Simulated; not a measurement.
## Nudged elastic band, with input and output: SiPNH$_{4}$S

System: SiPNH$_{4}$S.
Method: RHF/def2-SVP.

It belongs to a series of runs on one base structure; here: band between the two ends.

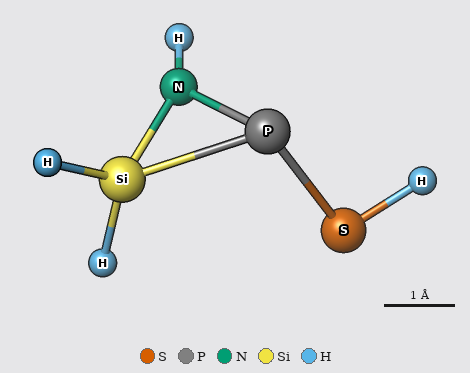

Figure 1. The starting structure (ball-and-stick view, seen at a tilt).

Results in brief

- outcome: converged
- highest image above the start: 0.169 eV
- highest image above the end: 0.095 eV
- hardware: 1 thread of Intel Xeon @ 2.50GHz (Skylake/Cascade Lake), 189 GiB of memory available, shared host
- wall time: 9.8 min
- peak memory: 0.21 GiB

Whether the highest image is a saddle point, and of what order, was not checked.

Input file
```yaml
crystal:
  periodic: [false, false, false]
  atoms:
    - { symbol: S, position_ang: [-1.529582, 1.325369, -0.946126] }
    - { symbol: P, position_ang: [0.556286, 0.778814, -0.737542] }
    - { symbol: "N", position_ang: [0.731211, 0.130163, 0.867848] }
    - { symbol: Si, position_ang: [0.370359, -1.291861, 0.018759] }
    - { symbol: H, position_ang: [-1.326655, 2.644399, -1.002551] }
    - { symbol: H, position_ang: [0.818042, 0.578529, 1.75644] }
    - { symbol: H, position_ang: [1.424835, -2.300789, -0.174487] }
    - { symbol: H, position_ang: [-0.952196, -1.921824, 0.161859] }
basis:
  gaussian: { orbitals: def2-SVP }
hamiltonian:
  xc: hf
neb:
  order_check: false
  images: 5
  f_tol: 0.03
  max_iterations: 59
  final_atoms:
    - { symbol: S, position_ang: [-0.94172199, 2.00452417, -1.06504413] }
    - { symbol: P, position_ang: [0.8853184, 0.89974126, -0.72378182] }
    - { symbol: "N", position_ang: [0.7738546, 0.22602016, 0.87313707] }
    - { symbol: Si, position_ang: [0.27549368, -1.11292026, -0.04194976] }
    - { symbol: H, position_ang: [-1.85919255, 1.10450253, -0.69831085] }
    - { symbol: H, position_ang: [0.95768369, 0.61998177, 1.77306258] }
    - { symbol: H, position_ang: [1.14699999, -2.29671839, -0.13280154] }
    - { symbol: H, position_ang: [-1.14613581, -1.50233123, -0.04011156] }
  initial_path:
    images:
      - { positions_ang: [[-1.529582, 1.325369, -0.946126], [0.556286, 0.778814, -0.737542], [0.731211, 0.130163, 0.867848], [0.370359, -1.291861, 0.018759], [-1.326655, 2.644399, -1.002551], [0.818042, 0.578529, 1.75644], [1.424835, -2.300789, -0.174487], [-0.952196, -1.921824, 0.161859]] }
      - { positions_ang: [[-1.32661461, 1.49934162, -0.72809299], [0.68149255, 0.85782411, -0.68785588], [0.78110108, 0.12755654, 0.82638105], [0.36728073, -1.30652802, 0.13943492], [-1.42710311, 2.13462505, -1.08181376], [0.68228859, 0.58180627, 1.67518082], [1.33463358, -2.24101342, -0.29888178], [-1.0007788, -1.71081216, 0.09984764]] }
      - { positions_ang: [[-1.12364723, 1.67331425, -0.51005998], [0.8066991, 0.93683423, -0.63816977], [0.83099115, 0.12495008, 0.7849141], [0.36420246, -1.32119504, 0.26011083], [-1.52755122, 1.62485111, -1.16107653], [0.54653518, 0.58508354, 1.59392164], [1.24443216, -2.18123785, -0.42327657], [-1.0493616, -1.49980032, 0.03783628]] }
      - { positions_ang: [[-0.92067984, 1.84728687, -0.29202697], [0.93190565, 1.01584434, -0.58848365], [0.88088123, 0.12234363, 0.74344715], [0.36112418, -1.33586206, 0.38078675], [-1.62799933, 1.11507716, -1.24033929], [0.41078177, 0.58836081, 1.51266246], [1.15423073, -2.12146227, -0.54767135], [-1.0979444, -1.28878848, -0.02417508]] }
      - { positions_ang: [[-0.92769389, 1.8996993, -0.54969935], [0.91637657, 0.97714331, -0.63358304], [0.84520569, 0.15690247, 0.78667712], [0.33258068, -1.26154813, 0.23987458], [-1.70506374, 1.11155228, -1.05966315], [0.59308241, 0.59890113, 1.5994625], [1.15182049, -2.17988098, -0.40938141], [-1.1140082, -1.3599694, -0.02948724]] }
      - { positions_ang: [[-0.93470794, 1.95211174, -0.80737174], [0.90084748, 0.93844229, -0.67868243], [0.80953014, 0.19146132, 0.8299071], [0.30403718, -1.1872342, 0.09896241], [-1.78212814, 1.1080274, -0.878987], [0.77538305, 0.60944145, 1.68626254], [1.14941024, -2.23829968, -0.27109148], [-1.13007201, -1.43115031, -0.0347994]] }
      - { positions_ang: [[-0.94172199, 2.00452417, -1.06504413], [0.8853184, 0.89974126, -0.72378182], [0.7738546, 0.22602016, 0.87313707], [0.27549368, -1.11292026, -0.04194976], [-1.85919255, 1.10450253, -0.69831085], [0.95768369, 0.61998177, 1.77306258], [1.14699999, -2.29671839, -0.13280154], [-1.14613581, -1.50233123, -0.04011156]] }
```

Run as:
```bash
dft run input.yaml --threads 1 --pin off --max-ram 2048MiB --backend cpu --events-out ev --progress --plain --runs-dir out
```

The program's output
```
Engine: dft, x86_64-unknown-linux-gnu
Functional definition: HF
  exchange = exact_x
  correlation = 0
899 factors; integrals over basis functions are off by at most 3.6e-4 eV
mean field evaluation 1: about -29483.9428 eV, gradient 3.0e1 eV
mean field evaluation 2: about -29483.9840 eV, gradient 3.0e1 eV
mean field evaluation 4: about -29486.3377 eV, gradient 3.5e0 eV
mean field evaluation 8: about -29486.3900 eV, gradient 2.4e-1 eV
mean field -29486.39056456 eV, -1083.6048666543 hartree, gradient 2.9e-5 eV, S^2 0.000000; 0 other end points of the search recorded, 0 dependent functions left out
the calculation of the forces begins
reference -29486.39056456 eV, -1083.6048666543 hartree; 28, 28 occupied and 60, 60 virtual orbitals, 899 factors
899 factors; integrals over basis functions are off by at most 4.3e-4 eV
mean field evaluation 16: about -29485.5839 eV, gradient 1.7e1 eV
mean field -29486.31664365 eV, -1083.6021501109 hartree, gradient 2.7e-5 eV, S^2 0.000000; 0 other end points of the search recorded, 0 dependent functions left out
[... from here on the field's lines of each further geometry are left out, up to the last ...]
NEB iter   1: max|band force component| = 7.692e1 eV/Å  barrier→ = 18.9392 eV  barrier← = 18.8653 eV  Δτ_max = 0.1990 Å  (300 SCF iters)
NEB iter   2: max|band force component| = 2.840e1 eV/Å  barrier→ = 6.1819 eV  barrier← = 6.1080 eV  Δτ_max = 0.2000 Å  (179 SCF iters)
NEB iter   3: max|band force component| = 1.568e1 eV/Å  barrier→ = 2.5717 eV  barrier← = 2.4978 eV  Δτ_max = 0.2000 Å  (169 SCF iters)
NEB iter   4: max|band force component| = 5.836e0 eV/Å  barrier→ = 0.7992 eV  barrier← = 0.7253 eV  Δτ_max = 0.1854 Å  (167 SCF iters)
NEB iter   5: max|band force component| = 2.711e0 eV/Å  barrier→ = 0.3627 eV  barrier← = 0.2888 eV  Δτ_max = 0.1189 Å  (166 SCF iters)
NEB iter   6: max|band force component| = 1.299e0 eV/Å  barrier→ = 0.2594 eV  barrier← = 0.1855 eV  Δτ_max = 0.0650 Å  (169 SCF iters)
NEB iter   7: max|band force component| = 6.043e-1 eV/Å  barrier→ = 0.2193 eV  barrier← = 0.1454 eV  Δτ_max = 0.0778 Å  (162 SCF iters)
NEB iter   8: max|band force component| = 3.828e-1 eV/Å  barrier→ = 0.2053 eV  barrier← = 0.1314 eV  CI = image 3  Δτ_max = 0.0939 Å  (170 SCF iters)
NEB iter   9: max|band force component| = 3.039e-1 eV/Å  barrier→ = 0.1915 eV  barrier← = 0.1175 eV  CI = image 3  Δτ_max = 0.1950 Å  (168 SCF iters)
NEB iter  10: max|band force component| = 9.401e-1 eV/Å  barrier→ = 0.2045 eV  barrier← = 0.1306 eV  CI = image 5  Δτ_max = 0.1006 Å  (167 SCF iters)
NEB iter  11: max|band force component| = 7.724e-1 eV/Å  barrier→ = 0.1756 eV  barrier← = 0.1017 eV  CI = image 3  Δτ_max = 0.2000 Å  (167 SCF iters)
NEB iter  12: max|band force component| = 6.830e-1 eV/Å  barrier→ = 0.1732 eV  barrier← = 0.0992 eV  CI = image 3  Δτ_max = 0.1290 Å  (168 SCF iters)
NEB iter  13: max|band force component| = 4.746e-1 eV/Å  barrier→ = 0.1714 eV  barrier← = 0.0975 eV  CI = image 3  Δτ_max = 0.0630 Å  (165 SCF iters)
NEB iter  14: max|band force component| = 1.898e-1 eV/Å  barrier→ = 0.1700 eV  barrier← = 0.0961 eV  CI = image 3  Δτ_max = 0.0371 Å  (169 SCF iters)
NEB iter  15: max|band force component| = 7.969e-2 eV/Å  barrier→ = 0.1696 eV  barrier← = 0.0956 eV  CI = image 3  Δτ_max = 0.0130 Å  (165 SCF iters)
NEB iter  16: max|band force component| = 5.386e-2 eV/Å  barrier→ = 0.1693 eV  barrier← = 0.0954 eV  CI = image 3  Δτ_max = 0.1838 Å  (137 SCF iters)
NEB iter  17: max|band force component| = 3.341e0 eV/Å  barrier→ = 0.6293 eV  barrier← = 0.5554 eV  CI = image 2  Δτ_max = 0.0962 Å  (149 SCF iters)
NEB iter  18: max|band force component| = 3.174e0 eV/Å  barrier→ = 0.5620 eV  barrier← = 0.4881 eV  CI = image 2  Δτ_max = 0.1881 Å  (172 SCF iters)
NEB iter  19: max|band force component| = 2.481e0 eV/Å  barrier→ = 0.3418 eV  barrier← = 0.2679 eV  CI = image 2  Δτ_max = 0.1971 Å  (165 SCF iters)
NEB iter  20: max|band force component| = 2.227e0 eV/Å  barrier→ = 0.2646 eV  barrier← = 0.1907 eV  CI = image 2  Δτ_max = 0.1951 Å  (166 SCF iters)
NEB iter  21: max|band force component| = 1.930e0 eV/Å  barrier→ = 0.1706 eV  barrier← = 0.0966 eV  CI = image 4  Δτ_max = 0.2000 Å  (164 SCF iters)
NEB iter  22: max|band force component| = 8.092e-1 eV/Å  barrier→ = 0.1698 eV  barrier← = 0.0959 eV  CI = image 4  Δτ_max = 0.1924 Å  (166 SCF iters)
NEB iter  23: max|band force component| = 5.326e-1 eV/Å  barrier→ = 0.1831 eV  barrier← = 0.1091 eV  CI = image 3  Δτ_max = 0.1968 Å  (155 SCF iters)
NEB iter  24: max|band force component| = 1.048e0 eV/Å  barrier→ = 0.1687 eV  barrier← = 0.0948 eV  CI = image 4  Δτ_max = 0.1998 Å  (167 SCF iters)
NEB iter  25: max|band force component| = 3.028e-1 eV/Å  barrier→ = 0.1692 eV  barrier← = 0.0953 eV  CI = image 4  Δτ_max = 0.0749 Å  (168 SCF iters)
NEB iter  26: max|band force component| = 1.320e-1 eV/Å  barrier→ = 0.1692 eV  barrier← = 0.0953 eV  CI = image 4  Δτ_max = 0.0173 Å  (144 SCF iters)
NEB iter  27: max|band force component| = 8.208e-2 eV/Å  barrier→ = 0.1691 eV  barrier← = 0.0952 eV  CI = image 4  Δτ_max = 0.0070 Å  (138 SCF iters)
NEB iter  28: max|band force component| = 4.983e-2 eV/Å  barrier→ = 0.1691 eV  barrier← = 0.0952 eV  CI = image 4  Δτ_max = 0.0042 Å  (135 SCF iters)
NEB iter  29: max|band force component| = 3.159e-2 eV/Å  barrier→ = 0.1691 eV  barrier← = 0.0952 eV  CI = image 4  Δτ_max = 0.0029 Å  (130 SCF iters)
the calculation of the forces begins
reference -29486.26964537 eV, -1083.6004229559 hartree; 28, 28 occupied and 60, 60 virtual orbitals, 900 factors
899 factors; integrals over basis functions are off by at most 4.1e-4 eV
mean field -29486.22145333 eV, -1083.5986519311 hartree, gradient 7.0e-5 eV, S^2 0.000000; 1 other end points of the search recorded, 0 dependent functions left out
the calculation of the forces begins
reference -29486.22145333 eV, -1083.5986519311 hartree; 28, 28 occupied and 60, 60 virtual orbitals, 899 factors
NEB iter  30: max|band force component| = 2.585e-2 eV/Å  barrier→ = 0.1691 eV  barrier← = 0.0952 eV  CI = image 4  Δτ_max = 0.0000 Å  (312 SCF iters)
```

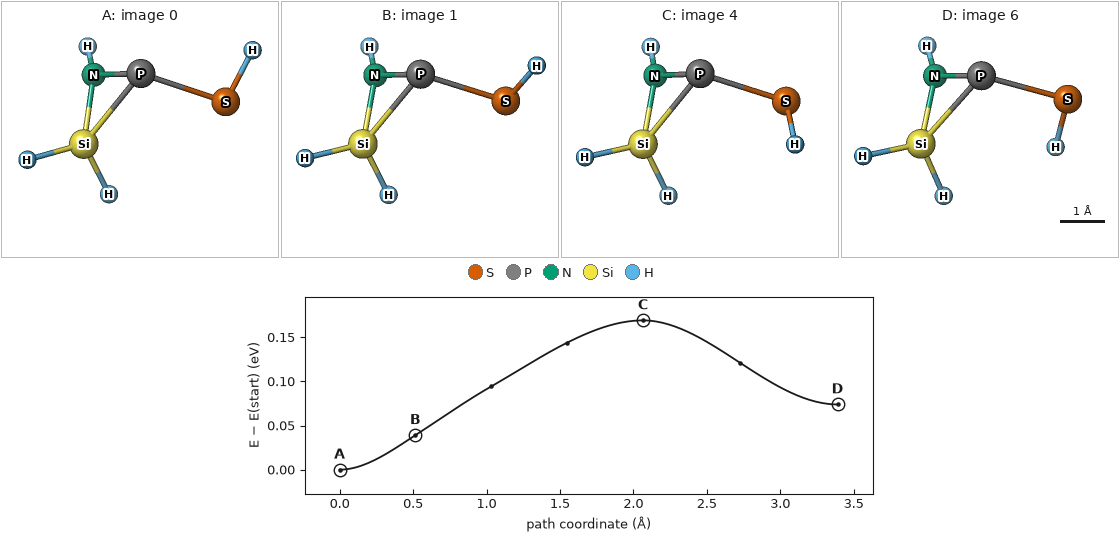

Figure 2. Images of the last band (counted from 0; ball-and-stick, seen at a tilt) above the energy along the path; the line is a cubic interpolation that uses the forces. The highest image is number 4, 0.169 eV above the start and 0.095 eV above the end (the climbing image); the end lies 0.074 eV above the start. The path is 3.39 Å long. The band converged in 30 iterations.

```
Total energy: -29486.22145333 eV, -1083.5986519311 hartree
Atom 0 at    -1.241959     1.892200    -0.482089 Å, force    -0.000599     0.000085     0.000133 eV/Å
Atom 1 at     0.752007     0.963422    -0.579493 Å, force     0.000916     0.000178    -0.000100 eV/Å
Atom 2 at     0.881789     0.143178     0.944700 Å, force    -0.001372    -0.000468     0.000586 eV/Å
Atom 3 at     0.267235    -1.123468     0.004445 Å, force     0.000868     0.000640     0.000685 eV/Å
Atom 4 at    -1.699100     1.385331    -1.630434 Å, force     0.000237     0.000098     0.000151 eV/Å
Atom 5 at     1.103792     0.492774     1.853357 Å, force     0.000048    -0.000189    -0.001493 eV/Å
Atom 6 at     1.158354    -2.251690    -0.313029 Å, force    -0.000007    -0.000310    -0.000155 eV/Å
Atom 7 at    -1.129818    -1.558948     0.146742 Å, force    -0.000092    -0.000035     0.000193 eV/Å
Dipole moment:     0.074423    -0.484471     0.082545 e Å
this run last wrote the band of iteration 30 to [file]
```

The last band as extended XYZ (Å, eV, eV/Å)
```
8
Properties=species:S:1:pos:R:3:forces:R:3 image=0 energy=-29486.39057
S    -1.5296    1.3254   -0.9461    0.0004   0.0002  -0.0011
P     0.5563    0.7788   -0.7375   -0.0018   0.0002   0.0060
N     0.7312    0.1302    0.8678    0.0015   0.0007  -0.0036
Si    0.3704   -1.2919    0.0188   -0.0013  -0.0021  -0.0007
H    -1.3267    2.6444   -1.0026    0.0014  -0.0023   0.0011
H     0.8180    0.5785    1.7564   -0.0007   0.0019  -0.0014
H     1.4248   -2.3008   -0.1745    0.0004   0.0003  -0.0002
H    -0.9522   -1.9218    0.1619    0.0000   0.0011  -0.0001
8
Properties=species:S:1:pos:R:3:forces:R:3 image=1 energy=-29486.35146
S    -1.5586    1.4343   -0.6719   -0.0189  -0.0359  -0.0504
P     0.5245    0.8218   -0.6512   -0.0111  -0.0117  -0.0169
N     0.7443    0.1060    0.9126   -0.0019  -0.0003  -0.0103
Si    0.3718   -1.2818    0.0040    0.0009  -0.0121   0.0051
H    -1.3550    2.5495   -1.3752    0.0223   0.0650   0.0543
H     0.8968    0.5087    1.8147   -0.0072   0.0175  -0.0137
H     1.4207   -2.2868   -0.2384    0.0071  -0.0049   0.0111
H    -0.9521   -1.9090    0.1496    0.0088  -0.0177   0.0208
8
Properties=species:S:1:pos:R:3:forces:R:3 image=2 energy=-29486.29621
S    -1.4817    1.5843   -0.4563   -0.0225  -0.0238  -0.0116
P     0.5716    0.8659   -0.6215   -0.0181  -0.0296  -0.0090
N     0.7912    0.1160    0.9214   -0.0026   0.0269  -0.0170
Si    0.3422   -1.2448    0.0027    0.0001  -0.0151   0.0040
H    -1.4849    2.2201   -1.6304    0.0203   0.0740   0.0131
H     1.0041    0.5040    1.8177   -0.0038   0.0005  -0.0084
H     1.3521   -2.2849   -0.2574    0.0166  -0.0097   0.0142
H    -1.0023   -1.8179    0.1680    0.0100  -0.0232   0.0146
8
Properties=species:S:1:pos:R:3:forces:R:3 image=3 energy=-29486.24670
S    -1.3726    1.7324   -0.3924   -0.0194  -0.0257   0.0073
P     0.6598    0.9263   -0.5829   -0.0163  -0.0110  -0.0095
N     0.8414    0.1248    0.9398   -0.0013   0.0003  -0.0048
Si    0.3030   -1.1826   -0.0036    0.0039  -0.0120   0.0045
H    -1.5968    1.8125   -1.7073    0.0143   0.0654  -0.0138
H     1.0678    0.4809    1.8453    0.0022   0.0085  -0.0087
H     1.2588   -2.2634   -0.2995    0.0094  -0.0071   0.0114
H    -1.0691   -1.6882    0.1447    0.0073  -0.0184   0.0135
8
Properties=species:S:1:pos:R:3:forces:R:3 image=4 energy=-29486.22145
S    -1.2420    1.8922   -0.4821   -0.0006   0.0001   0.0001
P     0.7520    0.9634   -0.5795    0.0009   0.0002  -0.0001
N     0.8818    0.1432    0.9447   -0.0014  -0.0005   0.0006
Si    0.2672   -1.1235    0.0044    0.0009   0.0006   0.0007
H    -1.6991    1.3853   -1.6304    0.0002   0.0001   0.0002
H     1.1038    0.4928    1.8534    0.0000  -0.0002  -0.0015
H     1.1584   -2.2517   -0.3130    0.0000  -0.0003  -0.0002
H    -1.1298   -1.5589    0.1467   -0.0001   0.0000   0.0002
8
Properties=species:S:1:pos:R:3:forces:R:3 image=5 energy=-29486.26965
S    -1.0412    2.0418   -0.7886    0.0364   0.0292  -0.0503
P     0.8419    0.9590   -0.6197    0.0176   0.0044   0.0023
N     0.8398    0.1798    0.9375   -0.0119   0.0013   0.0028
Si    0.2609   -1.0937   -0.0076    0.0011   0.0061  -0.0083
H    -1.8455    1.0744   -1.2320   -0.0243  -0.0516   0.0760
H     1.0698    0.5307    1.8437   -0.0146  -0.0014   0.0058
H     1.1220   -2.2602   -0.2634   -0.0014   0.0024  -0.0003
H    -1.1555   -1.4890    0.0744   -0.0028   0.0097  -0.0280
8
Properties=species:S:1:pos:R:3:forces:R:3 image=6 energy=-29486.31664
S    -0.9417    2.0045   -1.0650    0.0053  -0.0068   0.0021
P     0.8853    0.8997   -0.7238   -0.0043   0.0080   0.0040
N     0.7739    0.2260    0.8731    0.0041   0.0076  -0.0056
Si    0.2755   -1.1129   -0.0420   -0.0035  -0.0071   0.0027
H    -1.8592    1.1045   -0.6983   -0.0012   0.0021  -0.0007
H     0.9577    0.6200    1.7731   -0.0023  -0.0050  -0.0036
H     1.1470   -2.2967   -0.1328    0.0012  -0.0009   0.0014
H    -1.1461   -1.5023   -0.0401    0.0007   0.0021  -0.0003
```
